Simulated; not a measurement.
# States layer by layer in 2H-MoS₂ under Ta₂CS₂ MXene

The density of states of 2H-MoS₂ under Ta₂CS₂ MXene, projected onto the atoms of each layer (LDA, 54 × 54 k-points in the plane). Symbols along the top name the layers, the dashed line is the Fermi level. The brightest or darkest 1 % of values share one colour.

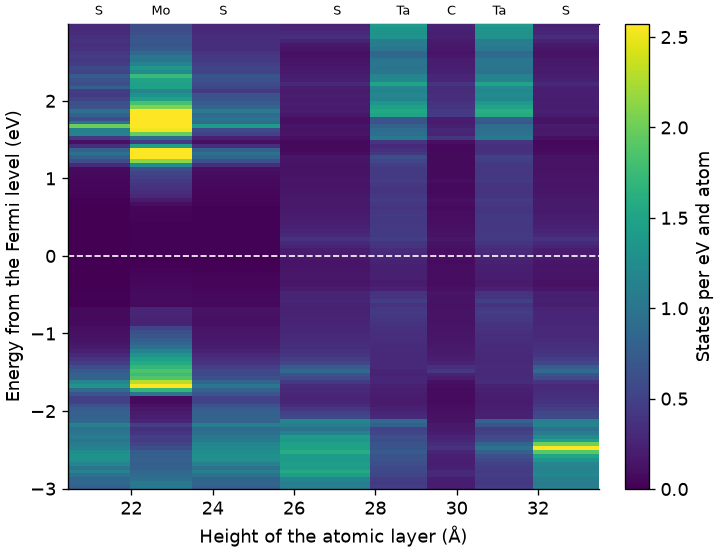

Within 1 eV of the Fermi level the Ta layers at 28.7 and 31.1 Å have the most states, 0.36 per eV and atom, and the S layer at 21.2 Å the fewest, 0.02. Spin–orbit coupling is left out. Both sheets share one cell in the plane, so at least one of them is strained.

Unless a measurement is named, the values are calculated.

Run time: 2.1 min on 8 threads of Arm Neoverse V2, shared host (SCF, bands and DOS, LDA, Ta2MoCS4, 8 atoms, k-mesh 54×54×1, cutoff 420 eV).
